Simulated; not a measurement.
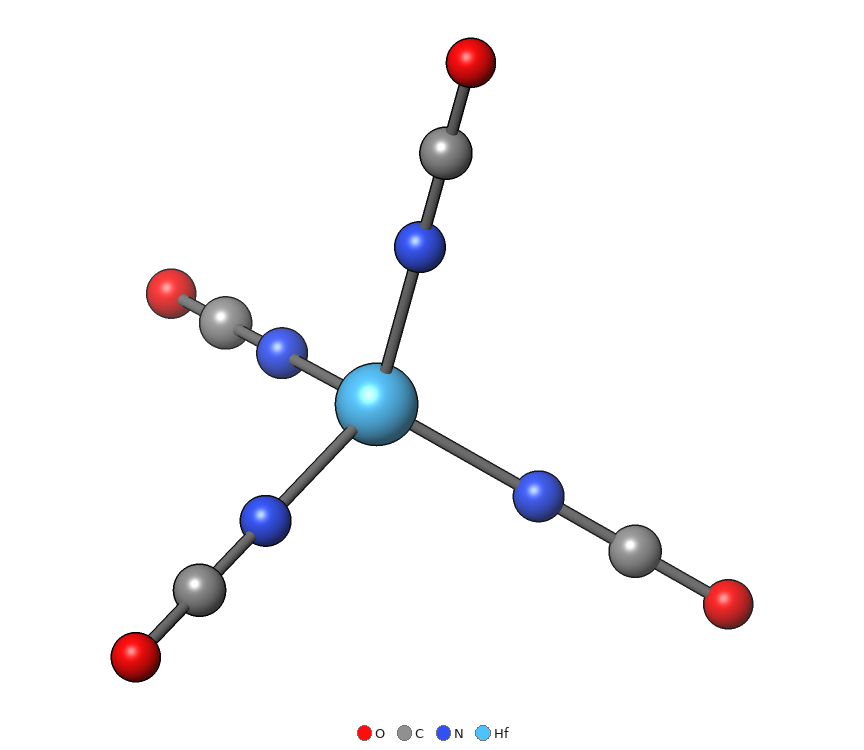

The picture shows the input geometry.

Input file:

```yaml
crystal:
  periodic: [false, false, false]
  atoms:
    - {symbol: O, position_ang: [0.438982, -1.854773, 3.951593]}
    - {symbol: C, position_ang: [0.324098, -1.363772, 2.905584]}
    - {symbol: N, position_ang: [0.205298, -0.854672, 1.821137]}
    - {symbol: Hf, position_ang: [0.000040, -0.000335, 0.000748]}
    - {symbol: N, position_ang: [-0.734287, 1.870888, 0.213303]}
    - {symbol: C, position_ang: [-1.169965, 2.986027, 0.339803]}
    - {symbol: O, position_ang: [-1.590296, 4.061592, 0.461816]}
    - {symbol: N, position_ang: [1.801741, 0.082809, -0.911860]}
    - {symbol: C, position_ang: [2.874808, 0.132610, -1.455397]}
    - {symbol: O, position_ang: [3.909644, 0.180738, -1.980017]}
    - {symbol: N, position_ang: [-1.272612, -1.100069, -1.120341]}
    - {symbol: C, position_ang: [-2.028985, -1.754748, -1.790154]}
    - {symbol: O, position_ang: [-2.758467, -2.386315, -2.436206]}
basis:
  gaussian: {orbitals: def2-SVP}
magnetization: {spin_polarized: true, initial_magnetization: 0}
hamiltonian: {xc: {name: r2SCAN}, dispersion: rvv10}
md: {timestep: 1 fs, n_steps: 20, ensemble: nve, temperature: 700, initial_velocities: maxwell_boltzmann, seed: 679}
```

It was started with:

```sh
dft run in.yaml --threads 4 --pin off --events-out ev --progress --plain --max-ram 46080MiB --backend cuda --devices 0, --max-vram 37GiB
```

What the program printed (its end):

```
mean field -19582.88544693 eV, -719.6577664182 hartree, gradient 9.9e-6 eV, S^2 0.000000; 1 other end points of the search recorded, 0 dependent functions left out
the calculation of the forces begins
reference -19582.88547828 eV, -719.6577675703 hartree; 48, 48 occupied and 152, 152 virtual orbitals, 2206 factors
md step    20: t =    20.00 fs  T =   457.5 K  F+E_penalty+E_count = -19582.88544693 eV  E_kin = 0.650449 eV  conserved = -19582.23499814 eV  (42 SCF iters)
Total energy: -19582.88547828 eV, -719.6577675703 hartree
Atom 0 at     0.440433    -1.893687     4.003263 Å, force    -0.206651    -0.383434     0.567690 eV/Å
Atom 1 at     0.379173    -1.508225     2.906032 Å, force     0.507749     0.302225    -0.124423 eV/Å
Atom 2 at     0.409394    -1.075601     1.774625 Å, force    -0.671159     0.792346    -1.023377 eV/Å
Atom 3 at    -0.018110     0.005462     0.037705 Å, force    -0.457085    -1.282346    -0.588670 eV/Å
Atom 4 at    -0.806868     1.902466     0.091004 Å, force    -0.337706     1.751166     0.316116 eV/Å
Atom 5 at    -1.128483     3.093305     0.206146 Å, force    -0.158115     0.074892     0.411756 eV/Å
Atom 6 at    -1.455305     4.228799     0.364556 Å, force     0.651061    -2.164398    -0.478650 eV/Å
Atom 7 at     1.748904     0.126263    -0.928391 Å, force    -1.014037    -0.574527     0.538356 eV/Å
Atom 8 at     2.834233     0.112319    -1.455547 Å, force    -1.375302     0.979103     0.678908 eV/Å
Atom 9 at     3.852442     0.306311    -1.946655 Å, force     2.358616    -0.305855    -1.163356 eV/Å
Atom 10 at    -1.237956    -1.188297    -1.185490 Å, force     1.588401     1.544654     1.395194 eV/Å
Atom 11 at    -2.014229    -1.802903    -1.865808 Å, force     0.271566     0.206725     0.671020 eV/Å
Atom 12 at    -2.787552    -2.420585    -2.460061 Å, force    -1.157338    -0.940552    -1.200563 eV/Å
Dipole moment:     0.037857     0.084146     0.060121 e Å
```

The run converged.

The calculation behind this (13 atoms in its input) took 1.7 min on one NVIDIA H100 GPU, with 4 threads of AMD EPYC 7R13. The host and GPU were shared with other jobs. The program was a development build.
